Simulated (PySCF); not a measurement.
C4H9BClN (SMILES CB(Cl)NC1CC1)

| atom | x (Å) | y (Å) | z (Å) |
| --- | --- | --- | --- |
| C | 2.3907 | 0.1671 | 0.8908 |
| B | 1.6059 | -0.4930 | -0.3198 |
| Cl | 2.4748 | -1.3603 | -1.5642 |
| N | 0.2287 | -0.4416 | -0.4686 |
| C | -0.7345 | 0.1812 | 0.3805 |
| C | -2.0897 | -0.4413 | 0.5468 |
| C | -1.9405 | 0.8403 | -0.2231 |
| H | 2.1946 | -0.3664 | 1.8197 |
| H | 2.0913 | 1.2010 | 1.0498 |
| H | 3.4660 | 0.1577 | 0.7358 |
| H | -0.1999 | -0.8868 | -1.2694 |
| H | -0.2781 | 0.6455 | 1.2432 |
| H | -2.3037 | -1.3420 | -0.0083 |
| H | -2.5555 | -0.4088 | 1.5190 |
| H | -2.0552 | 0.8017 | -1.2956 |
| H | -2.3027 | 1.7547 | 0.2194 |

Geometry: GFN2-xTB.

These are results of B3LYP/def2-SVPD, SCF density, gas phase in PySCF, not measurements.

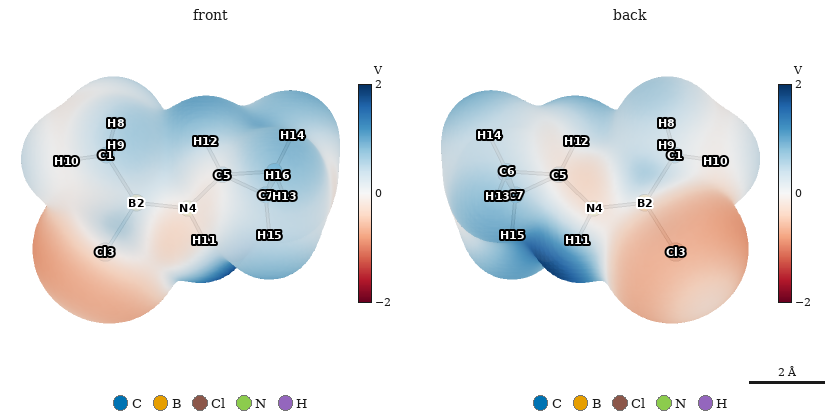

Figure 1. The molecular electrostatic potential painted on the density surface at 0.002 e/bohr³, seen from the front and from behind; red is negative and blue positive.

Question: Describe the electrostatic potential map.

Answer: The most negative region (about −0.8 V) lies over Cl3, the most positive (about +1.8 V) over H11.

Question: How polar is the molecule by this calculation?

Answer: Its dipole moment is 2.78 D.

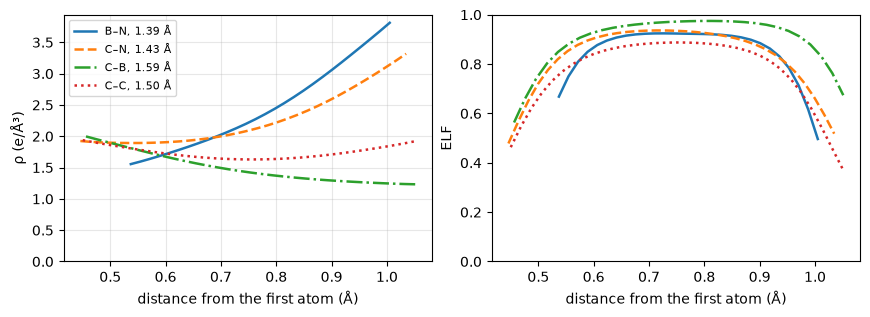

Figure 2. Electron density and ELF along straight lines between neighbouring atoms. The curves leave out the atomic cores.

Question: What can be read from the curves?

Answer: B–N (1.39 Å): ρ is about 2 e/Å³ halfway; the ELF peaks at about 0.90 between the atoms: a polar covalent bond.
C–N (1.43 Å): the density is about 2 e/Å³ at the midpoint; the ELF peaks at about 0.95 between the atoms (a shared electron pair).
C–B (1.59 Å): ρ is about 1.4 e/Å³ halfway; the ELF peaks at about 1 between the atoms; a shared electron pair.
C–C (1.50 Å): ρ is about 1.6 e/Å³ halfway; the ELF peaks at about 0.90 between the atoms (a covalent bond).

Timing: the TDDFT B3LYP/def2-SVPD run behind this (16 atoms in its input) needed 51 s on one thread of Arm Neoverse V1, with a peak memory of 0.88 GiB. The host was shared, so the time is rough.
